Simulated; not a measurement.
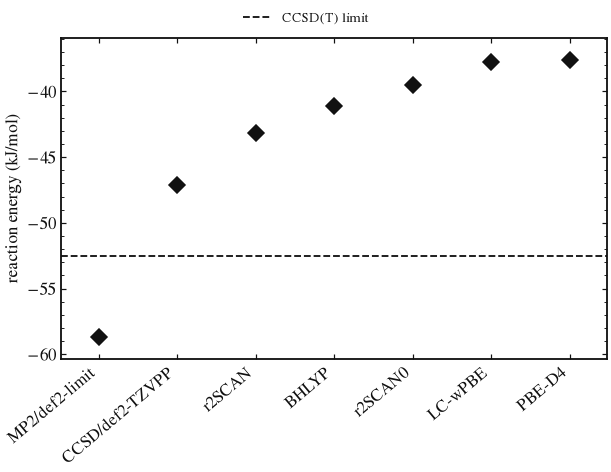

Electronic reaction energy of CH₅BClIn (C[B](Cl)[InH2]) + CH₇GeN (C[NH][GeH3]) → CH₈GeInN (C[N]([GeH3])[InH2]) + CH₄BCl (CBCl) (SMILES in brackets) at several levels (functionals in def2-TZVPP unless a basis is named), isolated molecules at PBE0-D4 triple-zeta geometries, minima by their frequencies, no zero-point or thermal terms. The line is frozen-core CCSD(T) at the basis limit (MP2 extrapolated from triple and quadruple zeta, plus CCSD(T) less MP2 in a smaller set). No dispersion term is added to r2SCAN, BHLYP, r2SCAN0 and LC-wPBE. The distance of CCSD/def2-TZVPP to the limit includes basis error. Core potentials past Kr.

### What do zero-point energy and temperature add?

Zero-point change −4.4 kJ/mol; at 298.15 K and 1 bar the CCSD(T) limit plus thermal terms gives an enthalpy of reaction of −57.6 and a free energy of −54.7 kJ/mol (harmonic PBE0-D4 modes, ideal gas).

### Give the values.

```csv
level,kJ/mol,less CCSD(T) limit
MP2/def2-limit,−58.7,−6.2
CCSD/def2-TZVPP,−47.1,5.4
r2SCAN,−43.1,9.4
BHLYP,−41.1,11.4
r2SCAN0,−39.5,13.0
LC-wPBE,−37.7,14.8
PBE-D4,−37.6,14.9
CCSD(T) limit,−52.5,0.0
```

Known limits of this run: no scalar relativity up to krypton; outer-core shells are correlated without core-valence functions, which makes the correlated values less sure; spin-orbit coupling is left out, and with In it can shift these values.
